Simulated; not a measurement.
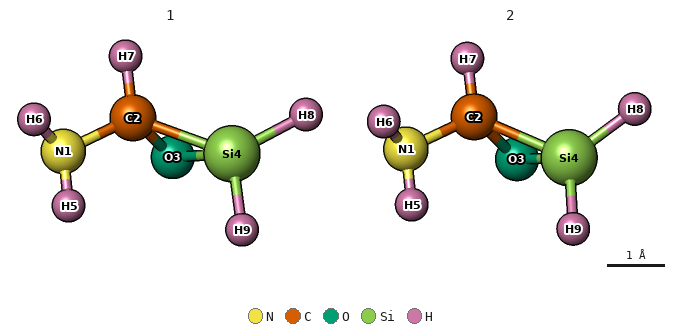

Two geometries of CH5NOSi, drawn at one scale. One is the start of a relaxation, the other its converged end. A ball-and-stick model, seen at a tilt.

All numbers below come from RKS PBE/def2-SVP. Settings: no spin polarisation; force threshold 0.015 eV/Å; at most 40 steps.

**Which one is relaxed?**

Structure 1 is the relaxed one. The run was meant to prepare an end point of a later path (torsion) calculation, from a guessed geometry; whether the relaxed structure still is that end point isn't judged here. H8 moves most after the best rigid fit: 0.25 Å. Largest moves by element: H 0.25 Å, Si 0.12 Å, O 0.09 Å, N 0.07 Å, C 0.03 Å. Among the contacts that change: O3–Si4 1.635 → 1.738 Å, C2–O3 1.514 → 1.431 Å, Si4–H8 1.447 → 1.504 Å, C2–Si4 1.850 → 1.896 Å. Among the angles between lasting bonds that change: C2–Si4–H8 119.3° → 128.2°, H8–Si4–H9 119.7° → 112.5°, O3–C2–H7 108.7° → 114.3°. After 6 accepted moves (8 points after the start) the energy has fallen by 7.91 kcal/mol. Largest force component: 1.8 eV/Å at the start, 0.011 eV/Å at the end. The line search rejected the trial steps at points 3, 5 of the run, counted from 0.

Timing: the PBE/def2-SVP relaxation behind this (9 atoms in its input) took 26 s (wall time) on one thread of Arm Neoverse V1. The command was `dft run input.yaml --threads 1 --pin off --max-ram 2048MiB --backend cpu --events-out ev --progress --plain --runs-dir out`. The host was shared with other jobs. The program was a development build.
